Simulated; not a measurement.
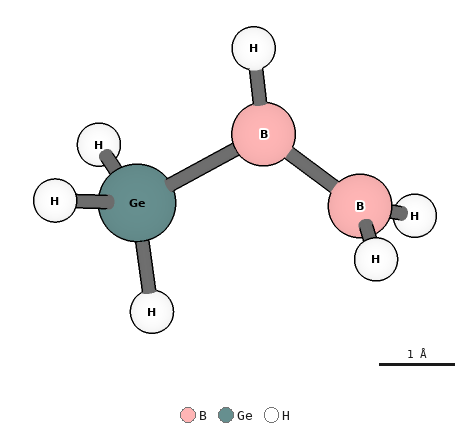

*The starting structure (ball-and-stick view, seen at a tilt). Sticks mark near contacts.*

Bond lengths as drawn: B–B 1.62 Å, B–Ge 2.08 Å, B–H 1.21 Å and Ge–H 1.54 Å.

## Nudged elastic band, with input and output: GeB2H6

GeB2H6, computed with RKS PBE0-D4/def2-SVP.

One setting was made poor on purpose. It belongs to a series of runs on one base structure; here: band between the two ends.

## Input
```yaml
crystal:
  periodic: [false, false, false]
  atoms:
    - { symbol: B, position_ang: [-0.794588, 0.776721, -1.342776] }
    - { symbol: B, position_ang: [0.251627, 0.887475, -0.107409] }
    - { symbol: Ge, position_ang: [0.473756, -0.879615, 0.966656] }
    - { symbol: H, position_ang: [-0.445018, 0.388146, -2.437728] }
    - { symbol: H, position_ang: [-1.983791, 0.961075, -1.18983] }
    - { symbol: H, position_ang: [0.912991, 1.819983, 0.281941] }
    - { symbol: H, position_ang: [1.948447, -1.329556, 0.895598] }
    - { symbol: H, position_ang: [-0.400586, -2.046479, 0.468119] }
    - { symbol: H, position_ang: [0.125763, -0.62405, 2.44813] }
basis:
  gaussian: { orbitals: def2-SVP }
hamiltonian:
  xc: pbe0
  dispersion: d4
neb:
  order_check: false
  images: 5
  f_tol: 0.5
  max_iterations: 60
  initial_path: idpp
  final_atoms:
    - { symbol: B, position_ang: [-0.80159324, 0.78140724, -1.34216083] }
    - { symbol: B, position_ang: [0.25679758, 0.87819105, -0.11510871] }
    - { symbol: Ge, position_ang: [0.4778655, -0.88393947, 0.96806383] }
    - { symbol: H, position_ang: [-1.98664293, 0.98078336, -1.17689145] }
    - { symbol: H, position_ang: [-0.46868739, 0.3943977, -2.44241529] }
    - { symbol: H, position_ang: [0.93025959, 1.80661757, 0.26413087] }
    - { symbol: H, position_ang: [1.95549002, -1.32526178, 0.9175649] }
    - { symbol: H, position_ang: [-0.38516658, -2.05781824, 0.46631605] }
    - { symbol: H, position_ang: [0.11027845, -0.62067743, 2.44320163] }
```

Command:
```bash
dft run input.yaml --threads 1 --pin off --max-ram 2048MiB --backend cpu --events-out ev --progress --plain --runs-dir out
```

## Log
```
Engine: dft, aarch64-unknown-linux-gnu
Functional definition: PBE0
  parameter a = 0.25
  parameter kappa = 0.804
  parameter beta = 0.06672455060314922
  exchange = (1 - a)*pbe_x(kappa = kappa, mu = beta*pi^2/3) + a*exact_x
  correlation = pbe_c(beta = beta)
998 factors; integrals over basis functions are off by at most 4.3e-4 eV
mean field evaluation 1: about -57947.7526 eV, gradient 2.1e1 eV
mean field evaluation 2: about -57948.1542 eV, gradient 2.0e1 eV
mean field evaluation 4: about -57949.0928 eV, gradient 7.3e-1 eV
mean field evaluation 8: about -57949.1161 eV, gradient 1.6e-2 eV
mean field -57949.11612697 eV, -2129.5907383445 hartree, gradient 4.4e-5 eV, S^2 0.000000; 0 other end points of the search recorded, 0 dependent functions left out
the calculation of the forces begins
reference -57949.11615611 eV, -2129.5907394154 hartree; 24, 24 occupied and 66, 66 virtual orbitals, 998 factors
998 factors; integrals over basis functions are off by at most 4.1e-4 eV
mean field evaluation 16: about -57948.1597 eV, gradient 1.9e1 eV
mean field -57949.11634727 eV, -2129.5907464402 hartree, gradient 4.4e-5 eV, S^2 0.000000; 0 other end points of the search recorded, 0 dependent functions left out
[... from here on the field's lines of each further geometry are left out, up to the last ...]
NEB iter   1: max|band force component| = 3.158e0 eV/Å  barrier→ = 1.2107 eV  barrier← = 1.2107 eV  Δτ_max = 0.1944 Å  (173 SCF iters)
NEB iter   2: max|band force component| = 9.147e-1 eV/Å  barrier→ = 0.8343 eV  barrier← = 0.8343 eV  Δτ_max = 0.0957 Å  (142 SCF iters)
the calculation of the forces begins
reference -57948.99428401 eV, -2129.5862606983 hartree; 24, 24 occupied and 66, 66 virtual orbitals, 998 factors
998 factors; integrals over basis functions are off by at most 4.6e-4 eV
mean field -57948.33569803 eV, -2129.5620581099 hartree, gradient 1.6e-5 eV, S^2 0.000000; 1 other end points of the search recorded, 0 dependent functions left out
the calculation of the forces begins
reference -57948.33572748 eV, -2129.5620591921 hartree; 24, 24 occupied and 66, 66 virtual orbitals, 998 factors
NEB iter   3: max|band force component| = 4.063e-1 eV/Å  barrier→ = 0.7842 eV  barrier← = 0.7843 eV  CI = image 3  Δτ_max = 0.0000 Å  (276 SCF iters)
```

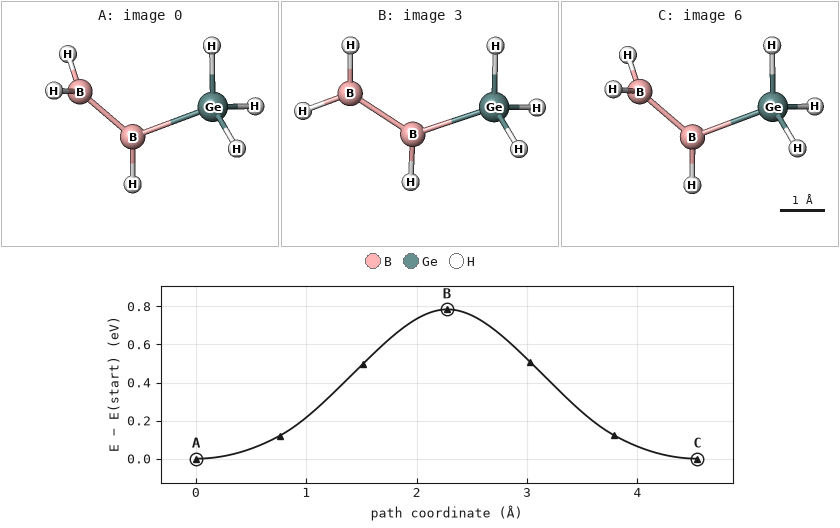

*Images of the last band (counted from 0; ball-and-stick, seen at a tilt) above the energy along the path; the line is a cubic interpolation that uses the forces.*

The highest image is number 3, 0.784 eV above the start and 0.784 eV above the end (the climbing image); start and end have the same energy. The path is 4.54 Å long. The band converged in 3 iterations.

```
Total energy: -57948.45044536 eV, -2129.5662749966 hartree
Atom 0 at    -0.646156     0.689703    -1.635699 Å, force    -0.203353     0.048879    -0.292654 eV/Å
Atom 1 at     0.399763     0.644417    -0.250221 Å, force     0.128989    -0.084901     0.250795 eV/Å
Atom 2 at     0.290692    -0.782663     1.248957 Å, force    -0.036664     0.042933    -0.097668 eV/Å
Atom 3 at    -0.550062     1.539096    -2.499035 Å, force     0.034284    -0.044733     0.075469 eV/Å
Atom 4 at    -1.525429    -0.125548    -1.802035 Å, force    -0.011456    -0.021982     0.013447 eV/Å
Atom 5 at     1.261260     1.483847    -0.115549 Å, force     0.036974     0.008920     0.047456 eV/Å
Atom 6 at     1.624836    -1.557177     1.355042 Å, force     0.013140     0.015799     0.005833 eV/Å
Atom 7 at    -0.830819    -1.827056     1.058172 Å, force     0.019856     0.025024    -0.004227 eV/Å
Atom 8 at     0.064516    -0.110918     2.623070 Å, force     0.018230     0.010062     0.001548 eV/Å
Dipole moment:     0.012729     0.092018    -0.090310 e Å
this run last wrote the band of iteration 3 to [file]
```

## The last band as extended XYZ (Å, eV, eV/Å)
```
9
Properties=species:S:1:pos:R:3:forces:R:3 image=0 energy=-57949.23462
B    -0.7946    0.7767   -1.3428    0.0061   0.0000  -0.0031
B     0.2516    0.8875   -0.1074   -0.0085   0.0004   0.0019
Ge    0.4738   -0.8796    0.9667    0.0053  -0.0056   0.0034
H    -0.4450    0.3881   -2.4377   -0.0021   0.0019   0.0004
H    -1.9838    0.9611   -1.1898   -0.0003   0.0006   0.0010
H     0.9130    1.8200    0.2819    0.0028  -0.0003  -0.0027
H     1.9484   -1.3296    0.8956   -0.0008   0.0018  -0.0018
H    -0.4006   -2.0465    0.4681    0.0006   0.0008   0.0014
H     0.1258   -0.6240    2.4481   -0.0032   0.0005  -0.0005
9
Properties=species:S:1:pos:R:3:forces:R:3 image=1 energy=-57949.11452
B    -0.7650    0.7741   -1.4367    0.1413   0.0769  -0.0384
B     0.2716    0.7956   -0.1658   -0.1243  -0.1835   0.0534
Ge    0.4758   -0.9065    1.0261   -0.0390   0.1076   0.0071
H    -0.3176    0.8327   -2.5646    0.0462  -0.2434  -0.0175
H    -1.9661    0.6475   -1.3686   -0.0457   0.1791   0.1065
H     0.8965    1.7475    0.2366   -0.0532   0.0832   0.0400
H     1.8723   -1.5557    1.0502    0.0171   0.0432  -0.0676
H    -0.5735   -2.0004    0.7486    0.0478  -0.0324  -0.0662
H     0.1946   -0.3810    2.4568    0.0100  -0.0307  -0.0173
9
Properties=species:S:1:pos:R:3:forces:R:3 image=2 energy=-57948.73509
B    -0.7050    0.7278   -1.5613    0.0032   0.2833   0.0385
B     0.3207    0.7082   -0.2155    0.0945  -0.3712  -0.0100
Ge    0.4189   -0.8831    1.1335   -0.0823   0.1900  -0.0475
H    -0.3783    1.2704   -2.5972    0.2185  -0.3897  -0.1218
H    -1.8132    0.2461   -1.5691   -0.1776   0.1903   0.1709
H     1.0258    1.6427    0.0864   -0.2187   0.1980   0.1644
H     1.7650   -1.6177    1.2422    0.0578  -0.0131  -0.0496
H    -0.7095   -1.9178    0.9443    0.0727  -0.0545  -0.0587
H     0.1642   -0.2228    2.5194    0.0319  -0.0332  -0.0863
9
Properties=species:S:1:pos:R:3:forces:R:3 image=3 energy=-57948.45042
B    -0.6462    0.6897   -1.6357   -0.2034   0.0489  -0.2927
B     0.3998    0.6444   -0.2502    0.1290  -0.0849   0.2508
Ge    0.2907   -0.7827    1.2490   -0.0367   0.0429  -0.0977
H    -0.5501    1.5391   -2.4990    0.0343  -0.0447   0.0755
H    -1.5254   -0.1255   -1.8020   -0.0115  -0.0220   0.0134
H     1.2613    1.4838   -0.1155    0.0370   0.0089   0.0475
H     1.6248   -1.5572    1.3550    0.0131   0.0158   0.0058
H    -0.8308   -1.8271    1.0582    0.0199   0.0250  -0.0042
H     0.0645   -0.1109    2.6231    0.0182   0.0101   0.0015
9
Properties=species:S:1:pos:R:3:forces:R:3 image=4 energy=-57948.72679
B    -0.5811    0.6169   -1.6583    0.2104   0.0650  -0.1555
B     0.4560    0.5865   -0.3209   -0.2468  -0.0396   0.2852
Ge    0.1647   -0.6532    1.3333    0.0849   0.0307  -0.1873
H    -0.7813    1.6396   -2.2812   -0.3219   0.1129   0.3067
H    -1.1527   -0.3570   -2.0882    0.2230  -0.1735  -0.1420
H     1.4694    1.2433   -0.2612    0.2151  -0.1954  -0.1742
H     1.4917   -1.4600    1.4338   -0.0699   0.0643  -0.0040
H    -0.9504   -1.6997    1.1320   -0.0650   0.0704   0.0517
H    -0.0276    0.0373    2.6934   -0.0298   0.0652   0.0194
9
Properties=species:S:1:pos:R:3:forces:R:3 image=5 energy=-57949.11076
B    -0.4799    0.5174   -1.6622    0.0599   0.1489   0.0231
B     0.5424    0.5482   -0.3794   -0.1225  -0.1774   0.0548
Ge    0.0886   -0.5567    1.3322    0.0732   0.0039  -0.0835
H    -1.0740    1.5311   -1.9702   -0.1882  -0.0313   0.1683
H    -0.7534   -0.4565   -2.3255    0.1962  -0.0405  -0.0838
H     1.6222    1.0878   -0.3358    0.0791  -0.0413  -0.0644
H     1.3408   -1.4515    1.5173   -0.0309   0.0072   0.0151
H    -1.1098   -1.5119    1.1714   -0.0578   0.0651   0.0179
H    -0.0882    0.2456    2.6349   -0.0091   0.0653  -0.0475
9
Properties=species:S:1:pos:R:3:forces:R:3 image=6 energy=-57949.23468
B    -0.8107    0.7882   -1.3326    0.0066   0.0032   0.0085
B     0.2583    0.8779   -0.1142   -0.0031  -0.0070   0.0004
Ge    0.4836   -0.8885    0.9611   -0.0033   0.0057  -0.0108
H    -1.9938    0.9902   -1.1566   -0.0041   0.0010   0.0018
H    -0.4883    0.4040   -2.4369    0.0032  -0.0018  -0.0040
H     0.9375    1.8032    0.2624   -0.0025   0.0000  -0.0024
H     1.9595   -1.3337    0.8966    0.0046  -0.0032  -0.0008
H    -0.3869   -2.0583    0.4628    0.0014   0.0009   0.0021
H     0.1293   -0.6292    2.4402   -0.0028   0.0012   0.0053
```

## Results in brief

- outcome: converged
- highest image above the start: 0.784 eV
- highest image above the end: 0.784 eV
- hardware: 1 thread of Arm Neoverse V1, 24 GiB of memory available, shared host
- wall time: 75 s
- peak memory: 0.27 GiB

## Notes

A deliberately poor setting: loose force. Whether the highest image is a saddle point, and of what order, was not checked.
